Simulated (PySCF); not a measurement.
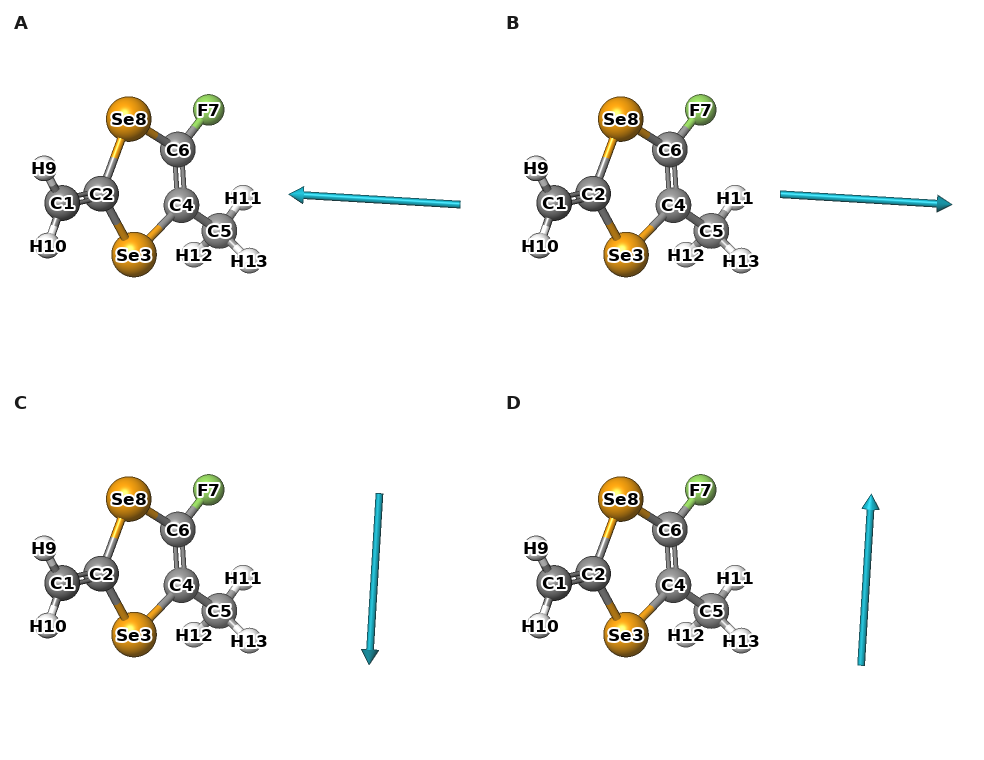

The same molecule four times, each with an arrow. The geometry was computed by an optimisation with GFN2-xTB. No frequency run is at hand to confirm it as a minimum. Properties computed with ωB97X-D/def2-SVPD, gas phase (PySCF 2.14.0).

### Which arrow points along the dipole moment, from the negative to the positive end?

C. The dipole moment is 1.02 D; it points from the side of F7 to the side of Se3, H12, H13 (the outermost atoms at the two ends).

The geometry is semi-empirical. Around Se such bond lengths and angles can be off by a tenth of an ångström or more and by several degrees, and values that hang on the shape move with them.

The TDDFT wB97X-D/def2-SVPD run behind this (13 atoms in its input) took 86 s of wall time on one thread (processor not recorded).
